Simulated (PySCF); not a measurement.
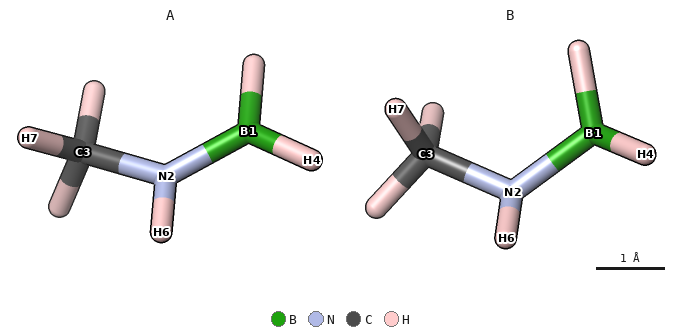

Two geometries of CH$_{6}$BN, drawn at one scale. One is the start of a relaxation, the other its converged end. A stick model, seen at a tilt.

Level of theory: RKS PBE0-D4/def2-TZVP, density fitting (PySCF). 

Q: Which geometry has the lower energy?

A: Structure A is the relaxed one. It is one of the separated reactants of a reaction. After 21 geometry steps the energy has fallen by 0.947 eV. The atom that moves furthest after the best rigid fit is an H atom (0.60 Å). By element the largest moves are H 0.60 Å, N 0.42 Å, B 0.15 Å, C 0.07 Å. Near-neighbour distances that change, for instance: B–N 1.486 → 1.383 Å, B–H 1.216 → 1.197 Å, C–H 1.101 → 1.094 Å. Among the angles between lasting bonds that change: H–B–H 113.5° → 122.3°, B–N–C 120.2° → 126.9°, N–B–H 114.1° → 118.8°.

Run time: the PBE0-D4/def2-TZVP relaxation behind this (9 atoms in its input) needed 1.8 min of wall time on 4 threads of Arm Neoverse V2. The host was shared, so the time is rough.
